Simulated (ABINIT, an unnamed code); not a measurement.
System: TiO2, space group P-3m1.

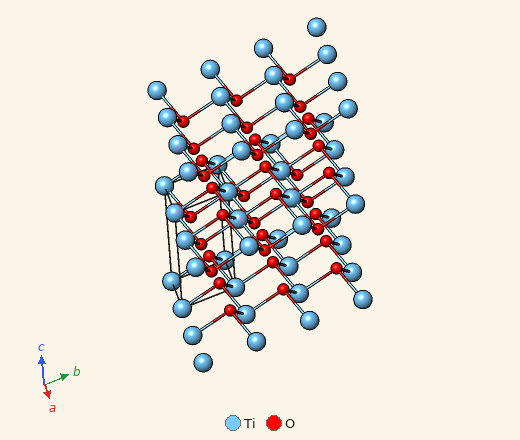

The structure (titanium blue, oxygen red). Bonds to atoms that aren't drawn are left out. 3×3×2 cells are drawn. Some periodic images of atoms are drawn too.

```
Ti O
1.0
     2.93584    0.00000    0.00000
    -1.46792    2.54251    0.00000
     0.00000    0.00000    4.49790
Ti O
1 2
Direct
  0.00000 0.00000 0.00000
  0.33333 0.66667 0.21108
  0.66667 0.33333 0.78892
```

Method: DFT LDA, scalar-relativistic, plane waves, PseudoDojo norm-conserving pseudopotentials (ABINIT 10.8.3). Run with cutoff 38 Ha, 9×9×4 k-mesh, nonlocal form spherical harmonics, fixed occupations, acoustic sum rule “1”, chneut 1.

The structure was built from a prototype and need not be the compound's stable phase.

**Question.** Predict the high-frequency dielectric tensor.

With one main axis (trigonal system), two principal values must be equal and the third, along that axis, is free. The principal values of the high-frequency dielectric tensor are 2.98, 7.18 and 7.18.

High-frequency dielectric tensor:

```
7.18 0.00 0.00
0.00 7.18 0.00
0.00 0.00 2.98
```

Wall times in the study that this comes from, which may hold more runs than are used here (ABINIT, LDA, TiO2, 3 atoms, k-mesh 9×9×4, cutoff 38 Ha), on shared hosts:

| run | hardware | wall time |
| --- | --- | --- |
| single point | 4 MPI ranks of Intel Xeon Platinum 8488C (Sapphire Rapids) | 18 s |
| zone-centre linear response | 4 MPI ranks of Intel Xeon Platinum 8488C (Sapphire Rapids) | 8.2 min |
| zone-centre analysis | 1 thread of Intel Xeon Platinum 8488C (Sapphire Rapids) | 0.69 s |

Each time is that of one step. Some steps read the files of earlier runs, which need not all be listed here.

[Host names and launcher messages were left out of these logs when they were recorded.]

[Logs are printed without paths, hosts, clocks, repeated set-up lines and the standing remarks that a program may print on its own settings, such as how far it seeks lower states.]

[Hosts, paths, dates, database ids (printed as entryN), source tags and the programs' standing remarks are cut or masked in the printed files.]
